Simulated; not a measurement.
Input file:

```
crystal:
  lattice:
    - [4.1837845202, 0.0, 0.0]
    - [0.0, 4.1837845202, 0.0]
    - [0.0, 0.0, 8.3675690404]
  atoms:
    - { symbol: Cm, position: [0.0, 0.0, 0.0], spin: 7.0 }
    - { symbol: Pd, position: [0.0, 0.5, 0.25] }
    - { symbol: Pd, position: [0.5, 0.5, 0.0] }
    - { symbol: Pd, position: [0.5, 0.0, 0.25] }
    - { symbol: Cm, position: [0.0, 0.0, 0.5], spin: -7.0 }
    - { symbol: Pd, position: [0.0, 0.5, 0.75] }
    - { symbol: Pd, position: [0.5, 0.5, 0.5] }
    - { symbol: Pd, position: [0.5, 0.0, 0.75] }
basis:
  ecutwfc: 420
  ecutrho_ratio: 4
kpoints:
  mp_grid: { grid: [8, 8, 4] }
hamiltonian:
  xc: pbe
  hubbard: { sites: [{ species: Cm, l: f, u_eff: 4.0 }] }
scf:
  occupations: { method: gaussian, width: 0.05 }
  lower_state_search: "off"
output:
  forces: true
  stress: true
  eigenvalues: true
  populations: true
  hubbard: { sites: [{ species: Cm, l: f }] }
  write_density: true
  write_potential: true
  elf: true
  volumetric_format: npy
magnetization:
  spin_polarized: true
checkpoint:
  read: start.run
  write: ck
  compress: false
  write_wavefunctions: false
  write_every: 100000
```

Launched as:

```sh
dft run input.yaml --threads 2 --pin off --max-ram 2662MiB --backend cpu --events-out ev --progress --plain --runs-dir out
```

Below, planes, directions and counts refer to the cell of the magnetic structure (a = 4.18 Å, b = 4.18 Å, c = 8.37 Å, α = 90.00°, β = 90.00°, γ = 90.00°).

Space group Pm-3m (the run itself found P4/mmm); started from the AuCu3 prototype; the SCF solution may not be the lowest one; Hubbard U of 4 eV on Cm f only; spin-polarised.

The calculation used an electronic-structure code, DFT PBE+U, scalar-relativistic, plane waves, PAW.

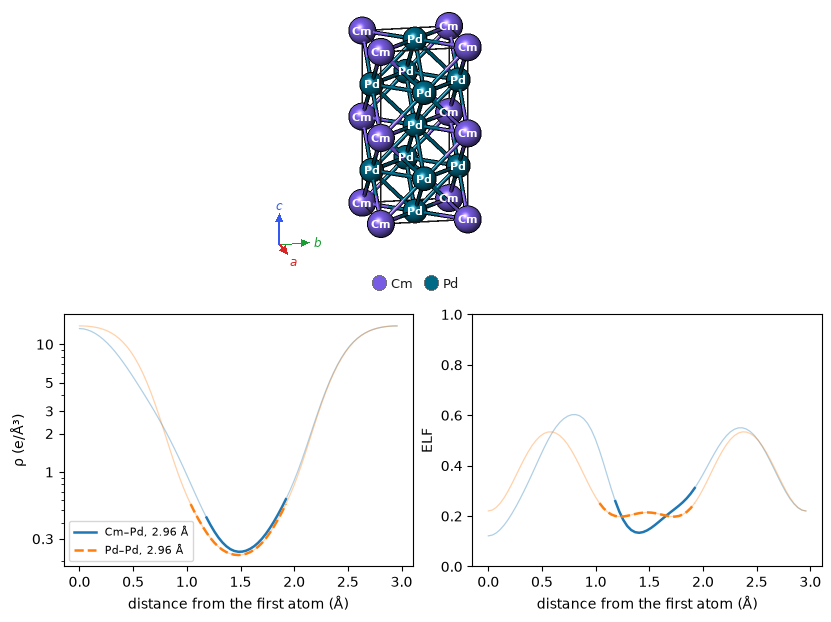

CmPd3. Valence electron density and ELF along straight lines between neighbouring atoms. Thin, pale parts lie inside the atomic spheres. The structure is drawn too.

Core electrons are frozen (PAW), and the valence fields are smoothed inside the atomic spheres.

Question: Compare the contacts.

Answer: Cm–Pd (2.96 Å): the density is about 0.24 e/Å³ at the midpoint; the ELF is about 0.15 at the midpoint (no shared electron pair shows on this line).
Pd–Pd (2.96 Å): the density is about 0.22 e/Å³ at the midpoint; the ELF is about 0.20 at the midpoint; no localised pair shows between them.

A run of the PBE+U single point behind this (8 atoms in its input) took 51 s on 2 threads (processor not recorded). The program was a development build.
